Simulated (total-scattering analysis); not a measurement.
# Pair distribution function of liquid V₄₆Fe₅₄

Liquid V₄₆Fe₅₄ at 2120 K, in a periodic box of 600 atoms; classical molecular dynamics, Finnis-Sinclair V-Fe potential (Mendelev, file VFe_mm.eam.fs of the LAMMPS distribution). The density is 6.76 g/cm³. All curves are averages over 8.4 ps. How it was made: 600 atoms placed at random at 6.26 g/cm³, melted at 2950 K for 8 ps, cooled at 50 K/ps. Whether it lies above its melting point isn't tested.

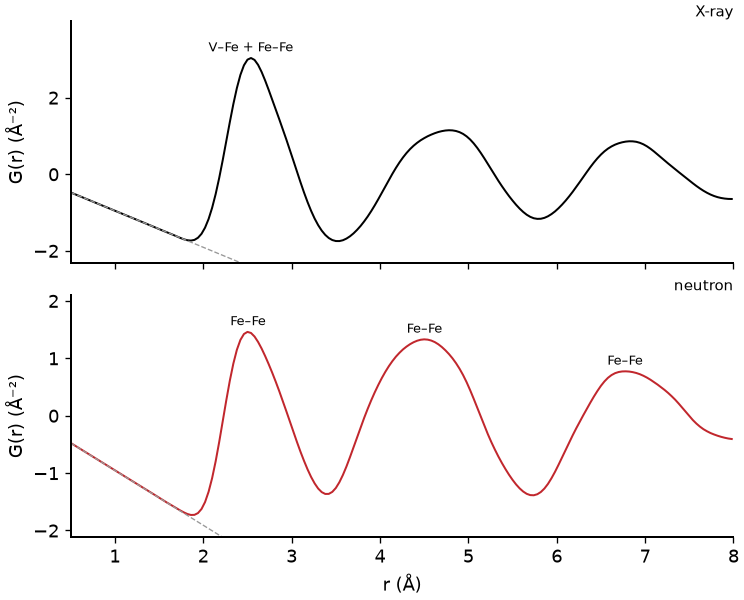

In the X-ray curve the peak at 2.54 Å comes mainly from V–Fe and Fe–Fe pairs together. In the neutron curve the peak at 2.51 Å comes mainly from Fe–Fe pairs, that at 4.50 Å from Fe–Fe pairs and that at 6.77 Å from Fe–Fe pairs. V–Fe has 49 % of the weight for X-rays at Q = 0 and −9 % for neutrons. At small r no two atoms meet, and G(r) follows −4πρ₀r (dashed) with ρ₀ = 0.0760 atoms per Å³. Measured curves are checked by that slope. The curves include the broadening of a measurement up to Q = 18 Å⁻¹ with a Lorch window.

Unless a measurement is named, the values are calculated.

Measured cost: 60 s on 1 thread of Arm Neoverse V1, shared host (LAMMPS, dynamics of 51115 steps in all, V139Fe161, 600 atoms).
